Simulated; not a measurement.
# Bi on the P site in InP: how the atoms around it move

Bi on the P site in InP, a crystal with space group F4̄3m: neutral, in a supercell of 64 atoms. The atoms were relaxed with r²SCAN.

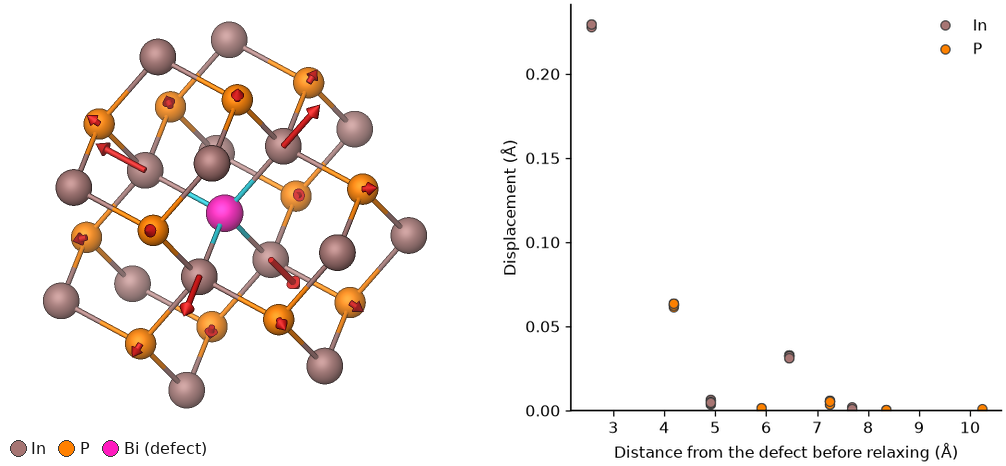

Left: the surroundings of the defect before relaxing, with arrows 7 times as long as the displacements. Right: how far each other atom moves.

The nearest neighbours of the Bi atom are four In. Their distance from it grows from 2.56 to 2.79 Å on average. The largest displacement of another atom is 0.23 Å; beyond 5.9 Å, half the shortest distance between a defect and its periodic image, no atom moves by more than 0.04 Å.

Run time: 2.3 min on 4 threads of Arm Neoverse V2, shared host (relaxation of atoms, r2SCAN, In32BiP31, 64 atoms, k-mesh 1×1×1, cutoff 500 eV).
